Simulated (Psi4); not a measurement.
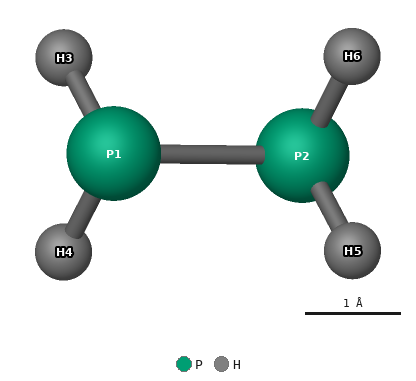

Figure 1. The input geometry (ball-and-stick view, seen on its broad side; atoms are numbered from 1 in the order of the input). Bond lengths as drawn: H–P 1.42 Å and P–P 2.23 Å.

# Single-point calculation of P₂H₄

P₂H₄, SMILES PP, computed with MP2/aug-cc-pVDZ, RHF (Psi4 1.11).

The geometry comes from this level: PBE0-D4/def2-TZVP.

Log
```
Psi4 1.11 release

   => Loading Basis Set <=

    Name: AUG-CC-PVDZ
    Role: ORBITAL
    Keyword: BASIS

         ---------------------------------------------------------
                                   SCF
                              RHF Reference
                        1 Threads,   1525 MiB Core
         ---------------------------------------------------------

  ==> Geometry <==

    Molecular point group: c1
    Full point group: C1

    Geometry (in Angstrom), charge = 0, multiplicity = 1:

       Center              X                  Y                   Z               Mass
    ------------   -----------------  -----------------  -----------------  -----------------
         P            0.365145417507    -1.048936252521    -0.080392464712    30.973761998420
         P           -0.365154582493     1.048963747479     0.080007535288    30.973761998420
         H           -0.496954582493    -1.521736252521     0.946907535288     1.007825032230
         H           -0.572054582493    -1.393036252521    -1.092992464712     1.007825032230
         H            0.502845417507     1.524463747479    -0.940992464712     1.007825032230
         H            0.566445417507     1.389463747479     1.098907535288     1.007825032230

  Running in c1 symmetry.

  Rotational constants: A =      2.15258  B =      0.19476  C =      0.19342 [cm^-1]
  Rotational constants: A =  64532.86850  B =   5838.88252  C =   5798.62070 [MHz]
  Nuclear repulsion =   88.619053933149516

  Charge       = 0
  Multiplicity = 1
  Electrons    = 34
  Nalpha       = 17
  Nbeta        = 17

  ==> Algorithm <==

  SCF Algorithm Type is DF.
  DIIS enabled.
  MOM disabled.
  Fractional occupation disabled.
  Guess Type is GWH.
  Energy threshold   = 1.00e-08
  Density threshold  = 1.00e-08
  Integral threshold = 1.00e-12

  ==> Primary Basis <==

  Basis Set: AUG-CC-PVDZ
    Blend: AUG-CC-PVDZ
    Number of shells: 42
    Number of basis functions: 90
    Number of Cartesian functions: 94
    Spherical Harmonics?: true
    Max angular momentum: 2

   => Loading Basis Set <=

    Name: (AUG-CC-PVDZ AUX)
    Role: JKFIT
    Keyword: DF_BASIS_SCF

  ==> Integral Setup <==

  DFHelper Memory: AOs need 0.026 GiB; user supplied 1.118 GiB.
  SCF_SUBTYPE=INCORE selected. In-core MEM_DF algorithm will be used.
  Using in-core AOs.

  ==> MemDFJK: Density-Fitted J/K Matrices <==

    J tasked:                   Yes
    K tasked:                   Yes
    wK tasked:                   No
    Memory [MiB]:              1144
    Algorithm:                 Core
    Schwarz Cutoff:           1E-12
    Mask sparsity (%):       0.0000
    Fitting Condition:        1E-10

   => Auxiliary Basis Set <=

  Basis Set: (AUG-CC-PVDZ AUX)
    Blend: AUG-CC-PVDZ-JKFIT
    Number of shells: 128
    Number of basis functions: 384
    Number of Cartesian functions: 440
    Spherical Harmonics?: true
    Max angular momentum: 3

  Minimum eigenvalue in the overlap matrix is 3.4662725273E-04.
  Reciprocal condition number of the overlap matrix is 4.1681088537E-05.
    Using symmetric orthogonalization.

  ==> Pre-Iterations <==

  SCF Guess: Generalized Wolfsberg-Helmholtz applied to core Hamiltonian.

   -------------------------------------------------------
    Irrep   Nso     Nmo     Nalpha   Nbeta   Ndocc  Nsocc
   -------------------------------------------------------
     A         90      90      17      17      17       0
   -------------------------------------------------------
    Total      90      90      17      17      17       0
   -------------------------------------------------------

  ==> Iterations <==

                           Total Energy        Delta E     RMS |[F,P]|

   @DF-RHF iter   1:  -682.31324283069159   -6.82313e+02   2.20188e-02 DIIS/ADIIS
   @DF-RHF iter   2:  -683.69493497321798   -1.38169e+00   3.71110e-03 DIIS/ADIIS
   @DF-RHF iter   3:  -683.78320959500400   -8.82746e-02   1.04787e-03 DIIS/ADIIS
   @DF-RHF iter   4:  -683.79445655597101   -1.12470e-02   3.48038e-04 DIIS/ADIIS
   @DF-RHF iter   5:  -683.79641391491532   -1.95736e-03   7.73942e-05 DIIS
   @DF-RHF iter   6:  -683.79652395120888   -1.10036e-04   1.35334e-05 DIIS
   @DF-RHF iter   7:  -683.79652713385110   -3.18264e-06   2.47079e-06 DIIS
   @DF-RHF iter   8:  -683.79652726177733   -1.27926e-07   6.31465e-07 DIIS
   @DF-RHF iter   9:  -683.79652727030202   -8.52469e-09   1.22790e-07 DIIS
   @DF-RHF iter  10:  -683.79652727061739   -3.15367e-10   2.13760e-08 DIIS
   @DF-RHF iter  11:  -683.79652727062626   -8.86757e-12   4.30958e-09 DIIS
  Energy and wave function converged.

  ==> Post-Iterations <==

    Orbital Energies [Eh]
    ---------------------

    Doubly Occupied:

       1A    -79.961297     2A    -79.961291     3A     -7.501887
       4A     -7.501745     5A     -5.395417     6A     -5.395357
       7A     -5.395317     8A     -5.395134     9A     -5.393944
      10A     -5.393849    11A     -0.907988    12A     -0.780000
      13A     -0.551923    14A     -0.495763    15A     -0.457158
      16A     -0.449299    17A     -0.341043

    Virtual:

      18A      0.035554    19A      0.045933    20A      0.059616
      21A      0.077222    22A      0.077649    23A      0.097872
      24A      0.101689    25A      0.119032    26A      0.121639
      27A      0.133269    28A      0.161414    29A      0.175630
      30A      0.191035    31A      0.195336    32A      0.204739
      33A      0.220887    34A      0.274161    35A      0.281057
      36A      0.311255    37A      0.313988    38A      0.344962
      39A      0.394989    40A      0.404202    41A      0.404724
      42A      0.453282    43A      0.454576    44A      0.457268
      45A      0.464788    46A      0.473053    47A      0.474865
      48A      0.498773    49A      0.520425    50A      0.532330
      51A      0.549091    52A      0.554034    53A      0.588135
      54A      0.592922    55A      0.629394    56A      0.656681
      57A      0.795601    58A      0.812324    59A      0.815543
      60A      0.868766    61A      0.895574    62A      0.923657
      63A      0.956096    64A      0.958238    65A      0.974594
      66A      0.980281    67A      1.003876    68A      1.029513
      69A      1.031728    70A      1.079038    71A      1.140149
      72A      1.178145    73A      1.281100    74A      1.295321
      75A      1.295776    76A      1.332883    77A      1.524923
      78A      1.594126    79A      1.797342    80A      1.839004
      81A      1.869752    82A      1.969412    83A      1.989461
      84A      2.027193    85A      2.035936    86A      2.064380
      87A      2.333289    88A      2.340999    89A      2.356480
      90A      2.366026

    Final Occupation by Irrep:
              A
    DOCC [    17 ]
    NA   [    17 ]
    NB   [    17 ]

  @DF-RHF Final Energy:  -683.79652727062626

   => Energetics <=

    Nuclear Repulsion Energy =             88.6190539331495160
    One-Electron Energy =               -1122.2743409288314069
    Two-Electron Energy =                 349.8587597250557337
    Total Energy =                       -683.7965272706262567

Computation Completed

Properties will be evaluated at   0.000000,   0.000000,   0.000000 [a0]

Properties computed using the SCF density matrix

 Multipole Moments:

 ------------------------------------------------------------------------------------
     Multipole            Electronic (a.u.)      Nuclear  (a.u.)        Total (a.u.)
 ------------------------------------------------------------------------------------

 L = 1.  Multiply by 2.5417464519 to convert [e a0] to [Debye]
 Dipole X            :         -0.0001950            0.0002725            0.0000775
 Dipole Y            :          0.0007671           -0.0008175           -0.0000504
 Dipole Z            :         -0.0101357            0.0114446            0.0013089
 Magnitude           :                                                    0.0013121

 ------------------------------------------------------------------------------------

	total time  =          1 seconds =       0.02 minutes

  //>>>>>>>>>>>>>>>>>>>>>>>>>>>>>>>>>>>//
  //               DFMP2               //
  //<<<<<<<<<<<<<<<<<<<<<<<<<<<<<<<<<<<//

   => Loading Basis Set <=

    Name: (AUG-CC-PVDZ AUX)
    Role: RIFIT
    Keyword: DF_BASIS_MP2

	 --------------------------------------------------------
	                          DF-MP2
	      2nd-Order Density-Fitted Moller-Plesset Theory
	              RMP2 Wavefunction,   1 Threads

	 --------------------------------------------------------

   => Auxiliary Basis Set <=

  Basis Set: (AUG-CC-PVDZ AUX)
    Blend: AUG-CC-PVDZ-RI
    Number of shells: 92
    Number of basis functions: 276
    Number of Cartesian functions: 320
    Spherical Harmonics?: true
    Max angular momentum: 3

	 --------------------------------------------------------
	                 NBF =    90, NAUX =   276
	 --------------------------------------------------------
	   CLASS    FOCC     OCC    AOCC    AVIR     VIR    FVIR
	   PAIRS      10      17       7      73      73       0
	 --------------------------------------------------------

	-----------------------------------------------------------
	 ==================> DF-MP2 Energies <====================
	-----------------------------------------------------------
	 Reference Energy          =    -683.7965272706262567 [Eh]
	 Singles Energy            =      -0.0000000000000000 [Eh]
	 Same-Spin Energy          =      -0.0532565517281229 [Eh]
	 Opposite-Spin Energy      =      -0.2123940585893250 [Eh]
	 Correlation Energy        =      -0.2656506103174479 [Eh]
	 Total Energy              =    -684.0621778809437501 [Eh]
	-----------------------------------------------------------
	 ================> DF-SCS-MP2 Energies <==================
	-----------------------------------------------------------
	 SCS Same-Spin Scale       =       0.3333333333333333 [-]
	 SCS Opposite-Spin Scale   =       1.2000000000000000 [-]
	 SCS Same-Spin Energy      =      -0.0177521839093743 [Eh]
	 SCS Opposite-Spin Energy  =      -0.2548728703071900 [Eh]
	 SCS Correlation Energy    =      -0.2726250542165642 [Eh]
	 SCS Total Energy          =    -684.0691523248427757 [Eh]
	-----------------------------------------------------------

	total time  =          0 seconds =       0.00 minutes

    Psi4 run time: 0:00:00.87
```

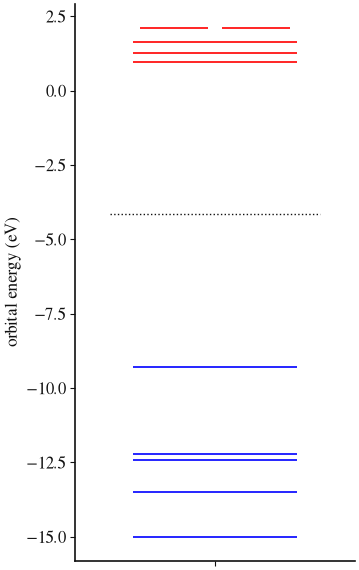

Figure 2. Orbital energies near the frontier (SCF reference); the dotted line parts filled from empty levels, and levels within 0.02 eV of each other stand side by side. Highest filled −9.28 eV, lowest empty 0.97 eV, 10.25 eV apart.

This output came from the following input.

Input (calc.in)
```
memory 1.6 GB

molecule m {
  P      0.365100    -1.048800    -0.082300
  P     -0.365200     1.049100     0.078100
  H     -0.497000    -1.521600     0.945000
  H     -0.572100    -1.392900    -1.094900
  H      0.502800     1.524600    -0.942900
  H      0.566400     1.389600     1.097000
  units angstrom
  symmetry c1
}

set basis aug-cc-pVDZ
set scf_type df
set num_frozen_docc 10
set guess gwh

result, w = energy('mp2', return_wfn=True)
```

Launched with:
```bash
psi4 -n 1 calc.in calc.out
```

Summary

| quantity | value |
| --- | --- |
| outcome | converged |
| total energy | −684.062178 hartree |
| SCF energy | −683.796527 hartree |
| MP2 energy | −684.062178 hartree |
| correlation energy | −0.265651 hartree |
| basis functions | 90 |
| HOMO of the SCF reference | −9.28 eV |
| LUMO of the SCF reference | 0.97 eV |
| hardware | 1 thread of Intel Xeon (Granite Rapids), 16 GiB of memory available, shared host |
| wall time | 1.6 s |
| peak memory | 0.25 GiB |
